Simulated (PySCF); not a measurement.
**Cl2Sn (SMILES [Cl][Sn][Cl]) at 3 levels**

We compute a comparison of 3 runs (BCCD(T)/STO-3G, CCSDT(Q)/STO-3G, NEVPT2(2,2)/STO-3G) of Cl2Sn. The job is set up through a Python script.

Program for the calculation: PySCF 2.14.0.

## Step 1: Starting point

Cl2Sn has 3 atoms, charge 0, and is taken as a singlet. SMILES: `[Cl][Sn][Cl]`. The coordinates come from a PBE0-D4/def2-TZVP relaxation.

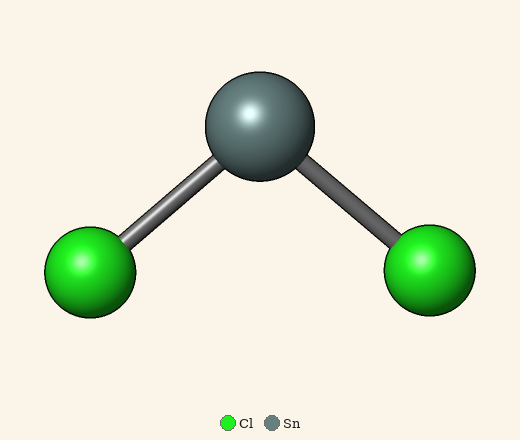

The structure, seen from a chosen angle (chlorine green, tin teal).

## Step 2: A single-point energy at BCCD(T)/STO-3G (run 1)

File calc.py:

```python
# [Cl][Sn][Cl]
from pyscf import gto, scf, cc
from pyscf.cc.bccd import bccd_kernel_

mol = gto.Mole()
mol.atom = '''
Cl     2.181122     2.306789     1.428633
Sn    -1.505923     0.980579    -0.711671
Cl    -0.695797    -3.410011    -0.741906
'''
mol.verbose = 3
mol.charge = 0
mol.max_memory = 1860
mol.unit = 'bohr'
mol.spin = 0
mol.basis = 'sto-3g'
mol.build()

mf = scf.RHF(mol)
mf.conv_tol = 1e-10
mf.kernel()
if not mf.converged:
    mf = mf.newton().run(mf.mo_coeff, mf.mo_occ)

mycc = cc.CCSD(mf, frozen=28).run()
mycc = bccd_kernel_(mycc, diis=True)
e_t = mycc.ccsd_t()
etot = mycc.e_tot + e_t
print(f'total energy: {etot:.8f} hartree')
```

Command:

```
$ OMP_NUM_THREADS=1 python calc.py
```

The program printed:

```text
converged SCF energy = -6872.58802420213
E(CCSD) = -6872.630996772559  E_corr = -0.04297257042684731
BCCD loop starts.

[... 21 lines left out ...]
CCSD converged
[... 23 lines left out ...]
CCSD converged
[... 21 lines left out ...]
CCSD converged
[... 3 lines left out ...]
total energy: -6872.63277696 hartree
```

Run time: 0.62 s. Hardware: 1 thread of AMD EPYC 9R45 (Zen 5), shared host; peak memory 0.11 GiB.

## Step 3: The energy at CCSDT(Q)/STO-3G (run 2)

File geometry.xyz:

```xyz
3
Cl2Sn
Cl     1.154200     1.220700     0.756000
Sn    -0.796900     0.518900    -0.376600
Cl    -0.368200    -1.804500    -0.392600
```

File input.py:

```python
# [Cl][Sn][Cl]
from pyscf import gto, cc

mol = gto.M(
    atom='geometry.xyz',
    max_memory=1860,
    spin=0,
    basis='sto-3g',
    verbose=3,
)

hf = mol.RHF()
hf.conv_tol = 1e-10
hf.kernel()
if not hf.converged:
    hf = hf.newton().run(hf.mo_coeff, hf.mo_occ)

mycc = cc.CCSDT(hf, frozen=28)
mycc.kernel()
e_bracket, e_q = mycc.ccsdt_q()
e_final = mycc.e_tot + e_q
print('Final energy', e_final)
```

Command:

```
$ OMP_NUM_THREADS=1 python input.py
```

The program printed:

```text
converged SCF energy = -6872.58802421055
_make_eris_incore_RCCSDT

WARN: A large `blksize` is being used, which may cause large memory consumption
      for storing contraction intermediates. If memory is sufficient, consider using
      `pyscf.cc.rccsdt_highm.RCCSDT` instead.

RCCSDT converged
E(RCCSDT) = -6872.633015604266   E_corr = -0.04499139371342006
E_corr(same-spin) = -0.00528381574002421
E_corr(oppo-spin) = -0.0397075779733958
_make_eris_incore_RCCSDT
Final energy -6872.633144923721
```

Run time: 4.5 s. Hardware: 1 thread of AMD EPYC 9R45 (Zen 5), shared host; peak memory 0.13 GiB.

## Step 4: A single-point energy at NEVPT2(2,2)/STO-3G (run 3)

File calc.py:

```python
import numpy
from pyscf import gto, scf, mp, mcscf, mrpt

mol = gto.M(
    atom='''
Cl       1.154200       1.220700       0.756000
Sn      -0.796900       0.518900      -0.376600
Cl      -0.368200      -1.804500      -0.392600
''',
    max_memory=1860,
    verbose=3,
    basis='sto-3g',
)

mf = mol.RHF()
mf.conv_tol = 1e-10
mf.kernel()
if not mf.converged:
    mf = mf.newton().run(mf.mo_coeff, mf.mo_occ)

pt = mp.MP2(scf.addons.convert_to_uhf(mf)).run()
noons, natorbs = mcscf.addons.make_natural_orbitals(pt)
print('natural occupations', numpy.round(noons[:40], 4))
cas = mcscf.CASSCF(mf, 2, 2)
cas.fix_spin_(ss=0.0)
cas.natorb = True
cas.kernel(natorbs)
e_pt2 = mrpt.NEVPT(cas).kernel()
etot = cas.e_tot + e_pt2
print('E(%s) = %.9f' % ('NEVPT2', etot))
```

Command:

```
$ OMP_NUM_THREADS=1 python calc.py
```

The program printed:

```text
converged SCF energy = -6872.58802421055
E(UMP2) = -6872.62000121465  E_corr = -0.0319770040997229
E(SCS-UMP2) = -6872.62287356895  E_corr = -0.0348493583951564
natural occupations [2.     2.     2.     2.     2.     2.     2.     2.     2.     2.
 2.     2.     2.     2.     2.     2.     2.     2.     2.     2.
 2.     2.     2.     2.     2.     2.     2.     2.     2.     2.
 1.9999 1.9999 1.9999 1.9997 1.9997 1.9988 1.9987 1.9969 1.9954 1.992 ]
CASSCF energy = -6872.60066289843
CASCI E = -6872.60066289843  E(CI) = -1.04358934602624  S^2 = 0.0000000
Sr    (-1)',   E = -0.00000000000129
Si    (+1)',   E = 0.00000000007617
Sijrs (0)  ,   E = -0.01139087304408
Sijr  (+1) ,   E = -0.00583344903772
Srsi  (-1) ,   E = -0.00067768572343
Srs   (-2) ,   E = -0.00327697121557
Sij   (+2) ,   E = -0.00061753921978
Sir   (0)' ,   E = -0.00060410005024
Nevpt2 Energy = -0.022400618215937
E(NEVPT2) = -6872.623063517
```

Wall time 0.7 s (1 thread of AMD EPYC 9R45 (Zen 5), shared host); peak memory 0.14 GiB.

## Step 5: Overview of the runs

| run | level | energy (Eh) | correlation energy (mEh) | wall time |
| --- | --- | --- | --- | --- |
| 1 | BCCD(T)/STO-3G | -6872.632777 | -44.8 | 0.62 s |
| 2 | CCSDT(Q)/STO-3G | -6872.633145 | -45.1 | 4.5 s |
| 3 | NEVPT2(2,2)/STO-3G | -6872.623064 | – | 0.7 s |

## Step 6: Results

```
                                    quantity           value
                         run 3: total energy  -6872.62306 Eh
 run 3: dipole moment (Hartree–Fock density)          3.75 D
  run 3: HOMO energy (Hartree–Fock orbitals)        -7.10 eV
  run 3: LUMO energy (Hartree–Fock orbitals)         2.76 eV
run 3: HOMO–LUMO gap (Hartree–Fock orbitals)         9.86 eV
```

All runs together took 5.8 s, the longest 4.5 s.
